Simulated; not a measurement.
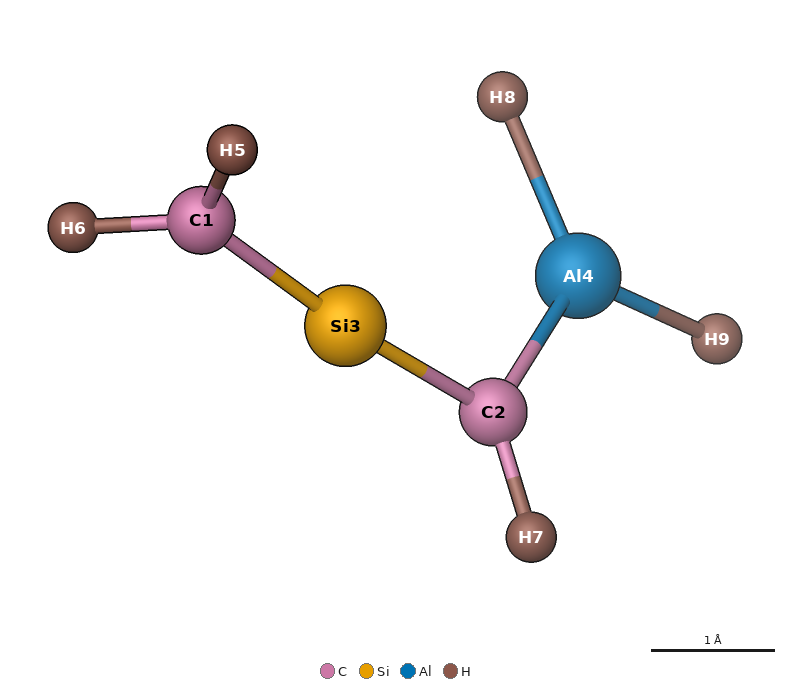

Numbered structure. Computed geometry: PBE0-D4/def2-TZVP optimisation. No frequency run is at hand to confirm it as a minimum.

Give these bond angles: Si3–C1–H5, Si3–C2–Al4, Si3–C2–H7, Al4–C2–H7, C1–Si3–C2, C2–Al4–H8, C2–Al4–H9.

```
     angle  degrees
 Si3–C1–H5    121.1
Si3–C2–Al4    115.4
 Si3–C2–H7    118.9
 Al4–C2–H7    125.7
 C1–Si3–C2    173.3
 C2–Al4–H8    116.3
 C2–Al4–H9    121.4
```

Timing: the PBE0-D4/def2-TZVP run behind this (9 atoms in its input) took 46 s on 2 threads of Arm Neoverse V1. The host was shared, so the time is rough. The program was a development build.
